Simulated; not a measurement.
BSiH5O: several calculations on one system

Part 1: Relaxation

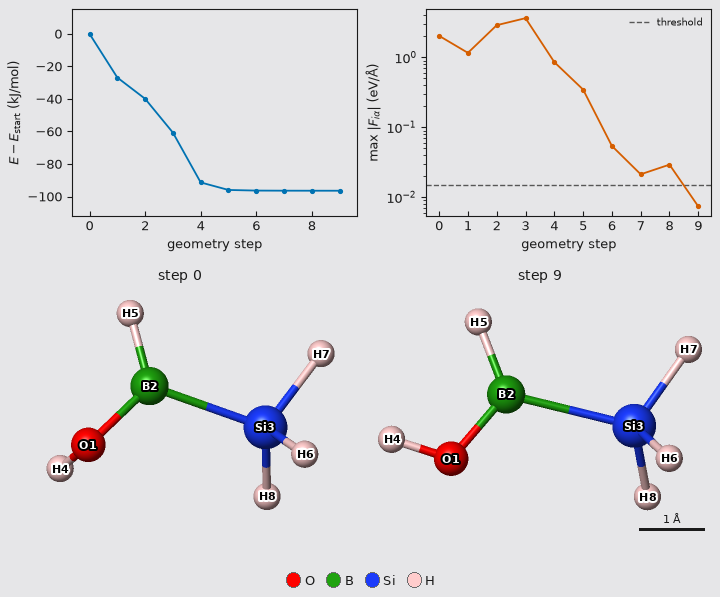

First and last geometry of a relaxation of BSiH₅O, with the history of the run. The picture is a ball-and-stick view, seen face on.

The run was meant to prepare an end point of a later path (torsion) calculation, from a guessed geometry; whether the relaxed structure still is that end point isn't judged here.

The calculation used RKS PBE0-D4/cc-pVDZ. Settings: no spin polarisation; force threshold 0.015 eV/Å; at most 40 steps.

What do the curves and the structures tell?

It converged. H4 moves most after the best rigid fit: 0.83 Å. Largest moves by element: H 0.83 Å, O 0.37 Å, B 0.21 Å, Si 0.14 Å. Some distances before and after: B2–Si3 1.918 → 2.037 Å, Si3–H8 1.436 → 1.503 Å, O1–B2 1.405 → 1.354 Å, Si3–H6 1.475 → 1.504 Å. Among the angles between lasting bonds that change: B2–O1–H4 104.4° → 112.7°, H6–Si3–H8 111.5° → 107.3°, B2–Si3–H7 109.4° → 112.0°. Among other motions, groups turn about O1–B2 by about 85°. After 9 geometry steps the energy has fallen by 96.4 kJ/mol. Largest force component: 2 eV/Å at the start, 0.0074 eV/Å at the end. Cost: 21 s on 1 thread of Intel(R) Xeon(R) Platinum 8375C CPU @ 2.90GHz (Ice Lake), with other jobs on the host, peak memory 0.15 GiB.

Part 2: Relaxation

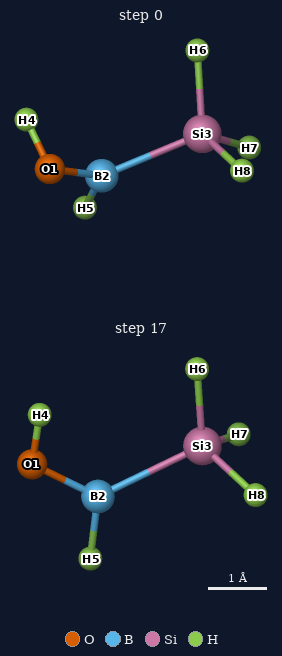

The structure of BSiH5O before (top) and after (bottom) a relaxation, at one scale.

The picture is a ball-and-stick view, seen from a free direction.

The run was meant to prepare an end point of a later path (torsion) calculation, from a guessed geometry; whether the relaxed structure still is that end point isn't judged here.

The calculation used RKS PBE0-D4/cc-pVDZ.

Input
```yaml
crystal:
  periodic: [false, false, false]
  atoms:
    - { symbol: O, position_ang: [-1.578, 0.8036, -0.5911] }
    - { symbol: B, position_ang: [-0.178, 0.7458, -0.4923] }
    - { symbol: Si, position_ang: [0.84757, 2.00943, -1.50656] }
    - { symbol: H, position_ang: [-1.7869, 0.2617, -1.3608] }
    - { symbol: H, position_ang: [0.36285, -0.04274, 0.21701] }
    - { symbol: H, position_ang: [0.6087, 1.80959, -2.94796] }
    - { symbol: H, position_ang: [2.33718, 1.77458, -1.25254] }
    - { symbol: H, position_ang: [0.55769, 3.35726, -1.10655] }
basis:
  gaussian: { orbitals: cc-pVDZ }
hamiltonian:
  xc: pbe0
  dispersion: d4
relax:
  f_tol: 0.015
  max_steps: 40
output:
  orbitals: {}
```

Command:
```bash
dft run input.yaml --threads 1 --pin off --max-ram 2048MiB --backend cpu --events-out ev --progress --plain --runs-dir out
```

Q: Summarise the run.

A: The energy falls by 1.020 eV in 15 accepted moves (17 points after the start). Largest force component: 2.2 eV/Å at the start, 0.0014 eV/Å at the end. The line search rejected the trial steps at points 9, 16 of the run, counted from 0. The atom that moves furthest after the best rigid fit is H5 (0.85 Å). By element the largest moves are H 0.85 Å, O 0.74 Å, B 0.16 Å, Si 0.02 Å. Near-neighbour distances that change, for instance: B2–Si3 1.918 → 2.038 Å, Si3–H8 1.436 → 1.502 Å, O1–B2 1.405 → 1.353 Å, Si3–H6 1.475 → 1.507 Å. Among the angles between lasting bonds that change: B2–O1–H4 104.4° → 113.1°, O1–B2–H5 121.5° → 114.7°, O1–B2–Si3 118.0° → 123.6°. Among other motions, groups turn about O1–B2 by about 85°, B2–Si3 by about 60°. The run took 40 s on 1 thread of Intel(R) Xeon(R) Platinum 8375C CPU @ 2.90GHz (Ice Lake), on a shared host, peak memory 0.15 GiB.

Part 3: Path

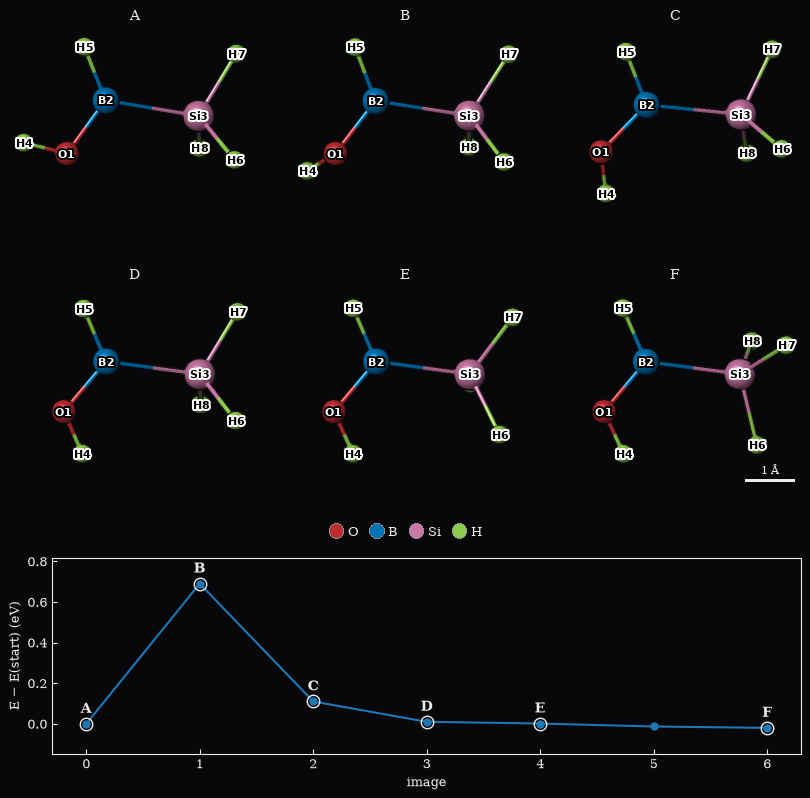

NEB run on BSiH₅O. Images are numbered from 0 (start) to 6 (end). Frames A to F are images 0, 1, 2, 3, 4, 6. A ball-and-stick model, seen at a tilt.

All numbers below come from RKS PBE0-D4/cc-pVDZ. Set-up: 5 movable images; climbing image; force threshold 0.03 eV/Å; iteration limit 60; starting path through a guess of the saddle point.

Q: Read off the barrier and say what moves.

A: The motion is a rotation about the O1–B2 bond by about 180°, with a turn of about 60° about B2–Si3. No bond forms or breaks between the ends. Among the angles between lasting bonds that change up to the highest image: B2–O1–H4 112.7° → 125.3°, O1–B2–Si3 117.0° → 119.0°. The highest point, image 1, lies 0.69 eV above the start and 0.71 eV above the end; the end is at −0.02 eV relative to the start. The band converged in 44 iterations. The largest component of the band force went from 160 to 0.026 eV/Å. The climbing image converged on the top of the path. Its vibrational analysis gives 2 imaginary modes over 30i cm⁻¹, so it isn't confirmed as a transition state.

The run took 6.4 min on 1 thread of Intel(R) Xeon(R) Platinum 8375C CPU @ 2.90GHz (Ice Lake), on a shared host, peak memory 0.14 GiB.
